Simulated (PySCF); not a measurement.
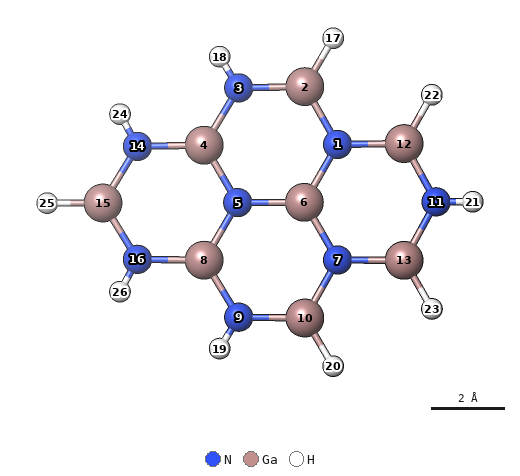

The structure (ball-and-stick view, seen on its broad side; atoms are numbered from 1 in the order of the input). Sticks mark near contacts.

Run report: Ga$_{8}$N$_{8}$H$_{10}$, NMR shielding calculation

The run: NMR shielding calculation of Ga$_{8}$N$_{8}$H$_{10}$. Method and program: GIAO KT3/LANL2DZ NMR shielding, non-relativistic, gas phase (PySCF 2.14.0).

The geometry comes from this level: GFN2-xTB. Figures and captions count atoms from 1; the log counts them from 0 in places.

## Input
```
{"job": {"kind": "nmr", "basis": "LANL2DZ", "pop": false, "xc": "KT3", "scf": {"conv": 0.0001}}, "charge": 0, "multiplicity": 1}
N      0.780097     2.300217    -0.003164
Ga    -0.808083     3.235682    -0.001674
N     -2.381346     2.293657    -0.001111
Ga    -2.418563     0.443654    -0.000906
N     -0.816399    -0.471570     0.001030
Ga     0.783498     0.452658    -0.001588
N      2.382400    -0.473503    -0.001608
Ga    -0.825769    -2.316460     0.001608
N      0.795614    -3.208729    -0.000436
Ga     2.398093    -2.316679     0.000898
N      3.945213     2.279605    -0.000596
Ga     2.368936     3.237156    -0.001337
Ga     3.987413     0.435824     0.001749
N     -4.006050    -0.504512    -0.003982
Ga    -4.051353    -2.338044     0.000878
N     -2.441068    -3.216265     0.005378
H     -0.796193     4.787322    -0.000798
H     -3.272018     2.781764    -0.002223
H      0.773582    -4.224196     0.002654
H      3.747912    -3.082303     0.002879
H      4.825905     2.788166     0.001613
H      2.360580     4.790948    -0.000125
H      5.329813    -0.346539     0.007352
H     -4.871624     0.028406    -0.002001
H     -5.390075    -3.110132     0.000881
H     -2.413443    -4.232358     0.002593
```

The first line tells a small driver script what to run in PySCF; the rest is the geometry in Å.

Launch command:
```bash
OMP_NUM_THREADS=2 python <driver script> task.json out
```

## The program's output
```
final grid: 231876 points
cycle   1  E = -466.2542663151  dE = -7.849e+01  |g| = 2.033e+00  |ddm| = 6.744e+00
cycle   2  E = -461.3181389403  dE =  4.936e+00  |g| = 4.362e+00  |ddm| = 5.665e+00
cycle   3  E = -467.2894163653  dE = -5.971e+00  |g| = 4.837e-01  |ddm| = 4.844e+00
cycle   4  E = -467.3841469947  dE = -9.473e-02  |g| = 1.845e-01  |ddm| = 1.227e+00
cycle   5  E = -467.3894140863  dE = -5.267e-03  |g| = 1.604e-01  |ddm| = 3.041e-01
cycle   6  E = -467.3964608689  dE = -7.047e-03  |g| = 1.918e-02  |ddm| = 1.719e-01
cycle   7  E = -467.3965544829  dE = -9.361e-05  |g| = 1.134e-02  |ddm| = 3.962e-02
cycle   8  E = -467.3965890265  dE = -3.454e-05  |g| = 3.471e-03  |ddm| = 1.330e-02
converged SCF energy = -467.3965890265

GIAO shielding tensors (ppm)
atom      isotropic    diamagn.    paramagn.     s11        s22        s33       span
  0 N      140.264     319.411    -179.148     86.042    122.948    211.801    125.758
  1 Ga         nan         nan         nan        nan        nan        nan        nan
  2 N      177.361     325.040    -147.679     97.655    211.438    222.990    125.335
  3 Ga         nan         nan         nan        nan        nan        nan        nan
  4 N      174.892     321.686    -146.794    164.048    178.389    182.239     18.191
  5 Ga         nan         nan         nan        nan        nan        nan        nan
  6 N      137.320     319.433    -182.113     79.740    126.334    205.886    126.146
  7 Ga         nan         nan         nan        nan        nan        nan        nan
  8 N      178.550     325.027    -146.477     99.553    210.478    225.618    126.065
  9 Ga         nan         nan         nan        nan        nan        nan        nan
 10 N      158.139     325.780    -167.641     39.629    217.295    217.493    177.864
 11 Ga         nan         nan         nan        nan        nan        nan        nan
 12 Ga         nan         nan         nan        nan        nan        nan        nan
 13 N      185.674     323.588    -137.915    111.556    216.539    228.925    117.369
 14 Ga         nan         nan         nan        nan        nan        nan        nan
 15 N      182.134     323.566    -141.432    102.750    212.782    230.870    128.120
 16 H       26.985      29.380      -2.395     23.448     26.192     31.316      7.868
 17 H       31.201      32.021      -0.820     25.035     28.456     40.113     15.078
 18 H       31.282      32.010      -0.728     25.195     28.504     40.146     14.951
 19 H       27.033      29.372      -2.339     23.615     26.084     31.400      7.785
 20 H       30.209      30.679      -0.470     25.874     26.922     37.831     11.957
 21 H       26.948      28.731      -1.784     23.472     26.127     31.244      7.772
 22 H       26.944      28.730      -1.786     23.551     26.048     31.232      7.681
 23 H       31.416      31.379       0.038     24.856     28.668     40.726     15.870
 24 H       27.065      27.298      -0.233     24.053     25.392     31.750      7.696
 25 H       31.321      31.370      -0.049     25.059     28.759     40.143     15.084
```

## Summary

| quantity | value |
| --- | --- |
| outcome | converged |
| total energy | −467.396589 hartree |
| HOMO | −5.43 eV |
| LUMO | −1.48 eV |
| dipole moment | 0.84 D |
| hardware | 2 CPU threads, shared host |
| wall time | 30 s (CPU time 56 s) |
| peak memory | 0.81 GiB |

## Notes

Settings noted for this run: KT3/LANL2DZ; conv 0.0001. Spin–orbit coupling is left out, which matters for the heavy atoms.

Hardware: 2 threads of Arm Neoverse N1. The machine was shared with other jobs.
